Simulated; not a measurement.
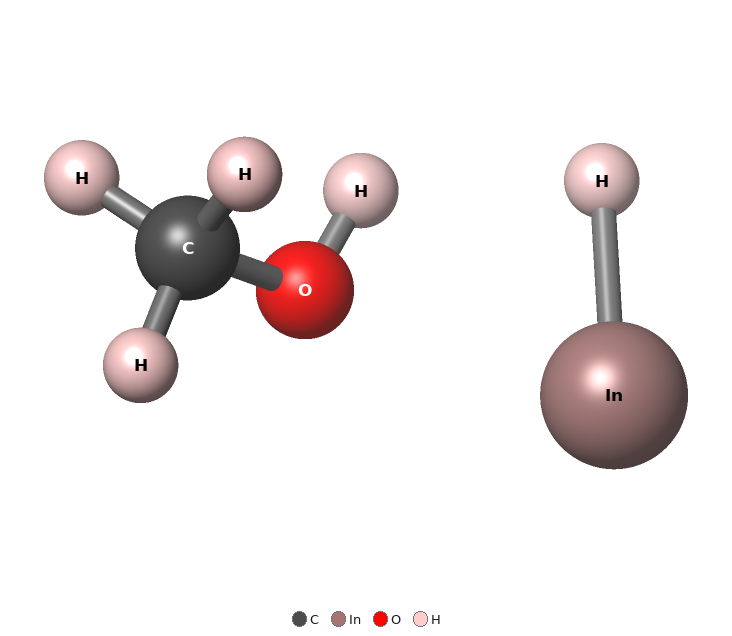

The computed structure is the end point of a PBE0-D4/def2-TZVP optimisation. No frequency run is at hand to confirm it as a minimum. Properties computed with RKS r2SCAN-D4/def2-TZVPP, core potentials on In.

> Estimate the dispersion correction.

−3.0 kJ/mol.

The r2SCAN-D4/def2-TZVPP run behind this (8 atoms in its input) took 3.4 s on 2 threads of Arm Neoverse V2. The host was shared with other jobs. The program was a development build.
